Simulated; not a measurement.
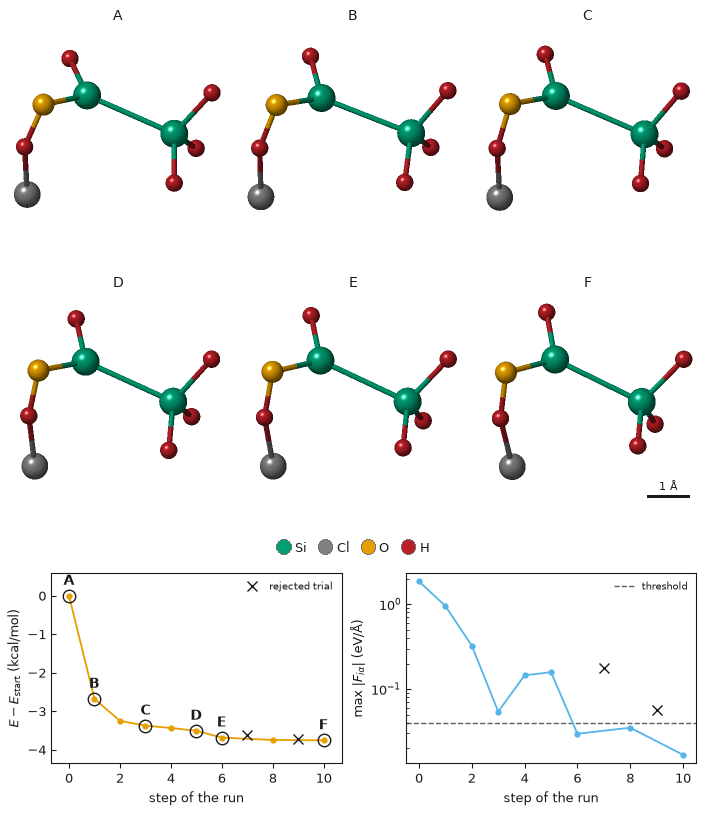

Frames of a constrained relaxation of Si2H5OCl, marked on the history of the run. A ball-and-stick model, seen at a tilt.

The reaction that was planned forms Cl2–H4 and breaks Si1–Cl2, O3–H4 (atoms numbered from 1 in input order).

The calculation used an electronic-structure code, RKS PBE0-D4/def2-SVP. Settings: held fixed: the distance between atoms 2 (Cl) and 4 (H), the distance between atoms 1 (Si) and 2 (Cl), the distance between atoms 3 (O) and 4 (H), counting from 1; force threshold 0.04 eV/Å; at most 150 steps.

> Describe the path.

The energy falls by 3.75 kcal/mol in 8 accepted moves (10 points after the start). The largest force component left free by the constraints goes from 1.9 to 0.017 eV/Å. The line search rejected the trial steps at points 7, 9 of the run, counted from 0. The forces were under the threshold at step 6 (counted from 0), but the run went on from there. The largest move after the best rigid fit is that of an H atom, 0.40 Å. By element the largest moves are H 0.40 Å, Cl 0.38 Å, O 0.19 Å, Si 0.09 Å. Some distances before and after: O–Si 1.558 → 1.599 Å, H–Si 1.463 → 1.493 Å, Si–Si 2.312 → 2.338 Å. Among the angles between lasting bonds that change: Cl–H–O 145.6° → 151.0°, Si–O–H 99.0° → 93.6°, Si–Si–H 112.0° → 107.5°. Among other motions, groups turn about O–Si by about 20°, Si–Si by about 20°. From step 0 to 1: an H atom moves most (0.15 Å), energy −2.68 kcal/mol. From step 1 to 3: the Cl atom moves most (0.09 Å), energy −0.70 kcal/mol. From step 3 to 5: the Cl atom moves most (0.13 Å), energy −0.13 kcal/mol. From step 5 to 6: an H atom moves most (0.13 Å), energy −0.18 kcal/mol. From step 6 to 10: H atoms move most (0.11 Å), energy −0.07 kcal/mol.

| step | E − E(0), kcal/mol | largest force component, eV/Å | note |
| --- | --- | --- | --- |
| 0 | 0.00 | 1.8575 |  |
| 1 | -2.68 | 0.9530 |  |
| 2 | -3.25 | 0.3249 |  |
| 3 | -3.37 | 0.0543 |  |
| 4 | -3.43 | 0.1453 |  |
| 5 | -3.51 | 0.1582 |  |
| 6 | -3.68 | 0.0298 |  |
| 7 | -3.61 | 0.1791 | rejected |
| 8 | -3.74 | 0.0351 |  |
| 9 | -3.72 | 0.0571 | rejected |
| 10 | -3.75 | 0.0168 |  |

Cost: the PBE0-D4/def2-SVP run behind this (9 atoms in its input) took 38 s (wall time) on 4 threads of Intel Xeon at 2.5 GHz. The command was `dft run in.yaml --threads 4 --pin off --events-out ev --progress --plain --max-ram 9574MiB`. The host was shared with other jobs. The program was a development build.
